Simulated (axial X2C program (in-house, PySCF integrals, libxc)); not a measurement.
Relativistic diatomic calculation for RaCa⁺

RaCa⁺, single determinant with Ω = 1/2. Computed at this level: PBE0, two-component X2C with atomic mean-field Coulomb and Gaunt terms, Ra dyall-v2z, Ca dyall-v2z (cores contracted) (axial X2C program (in-house, PySCF integrals, libxc)).

Input:
```
{"zs": [88, 20], "q": 1, "bas": ["dyall-v2z", "dyall-v2z"], "levels": ["PBE0", "HF", "PBEsol", "BHandHLYP"], "cc": false, "r0": 3.72, "npts": 10, "nst": 2, "ntry": 6}
```

The line is the task of a batch: nuclear charges, charge, bases, the levels to run, a first guess of the distance and further settings. This report covers PBE0 with spin-orbit coupling. The log is that of the reference distance 4.368 Å, started from orbitals converged before.

The run was one of a batch that the task file lists, launched with:
```bash
python <driver script> task.json out
```

Output:
```
two-component X2C + atomic mean field  PBE0
basis functions 194  fitting functions 1015  grid points 5810
iter        total energy     max residual
   1     -25679.300062333     9.59e-05
   2     -25679.300062334     5.31e-06
converged
one-electron -35322.20592117  Coulomb 9939.66479439  exact exchange -119.09539739  xc functional -364.72754207  nuclear repulsion 213.22158682  atomic mean-field constant -26.15758290
```

The points of the curve:

```tsv
R (Å)	E (hartree)	dipole (D; origin at the first atom, positive when the second is positive)	highest filled (eV)	lowest empty (eV)
3.800	−25679.293028	6.78	−7.11	−5.56
3.975	−25679.297236	7.07	−7.13	−5.59
4.106	−25679.299004	7.28	−7.15	−5.62
4.237	−25679.299877	7.49	−7.17	−5.64
4.368	−25679.300062	7.69	−7.19	−5.67
4.521	−25679.299639	7.91	−7.22	−5.70
4.674	−25679.298728	8.10	−7.25	−5.74
4.870	−25679.297097	8.32	−7.28	−5.78
5.111	−25679.294733	8.53	−7.32	−5.84
5.460	−25679.291130	8.75	−7.36	−5.91
```

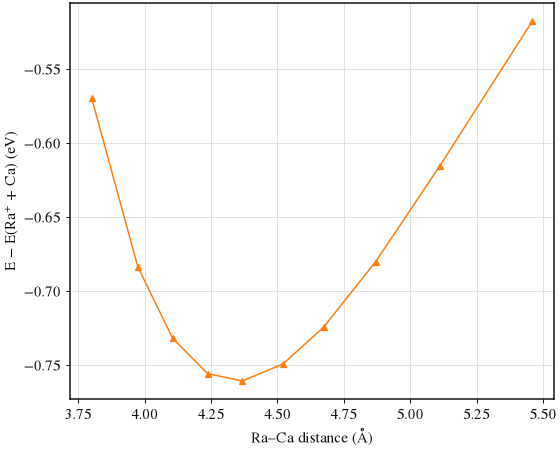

**Figure 1.** Energy at 10 bond lengths, for one set of occupations held fixed; the line joins the points. A polynomial of degree 6 through 9 points gives rₑ = 4.344 Å, ωₑ = 82.82 cm⁻¹, ωₑxₑ = 0.29 cm⁻¹ and Bₑ = 0.02631 cm⁻¹. The minimum lies 0.76 eV below Ra⁺ + Ca, each computed as one determinant at the same level.

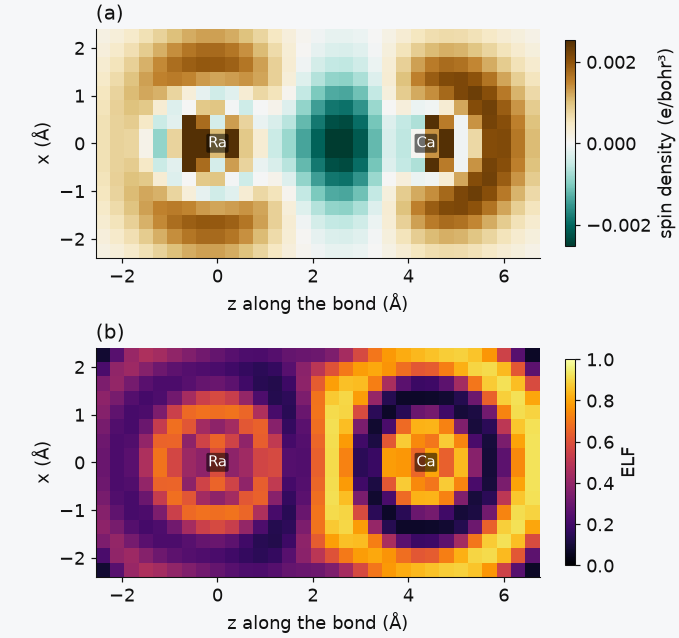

**Figure 2.** (a) spin density; (b) electron localisation function, in a plane that holds the axis, at 4.37 Å, on points 0.3 Å apart (one half computed, the other mirrored); the structure near the nuclei is finer than these points.

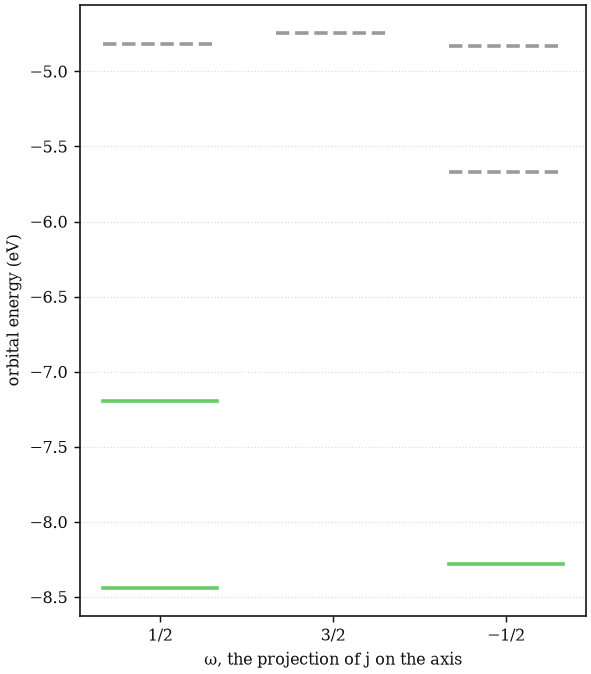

**Figure 3.** Orbital energies near the frontier at 4.37 Å, filled (solid) and empty (dashed). The highest filled spinor (1/2; 54 % Ra s, 26 % Ca s) lies at −7.19 eV, the lowest empty one (−1/2; 53 % Ra s, 27 % Ca s) at −5.67 eV.

Summary:

| quantity | value |
| --- | --- |
| outcome | converged |
| bond length rₑ | 4.344 Å |
| ωₑ | 82.82 cm⁻¹ |
| energy at the minimum | −25679.30007 hartree |
| depth below the fragments | 0.76 eV |
| hardware | 1 thread of Arm Neoverse N1, 16 GiB of memory available, shared host |
| wall time | 15 s |
| peak memory | 0.45 GiB |
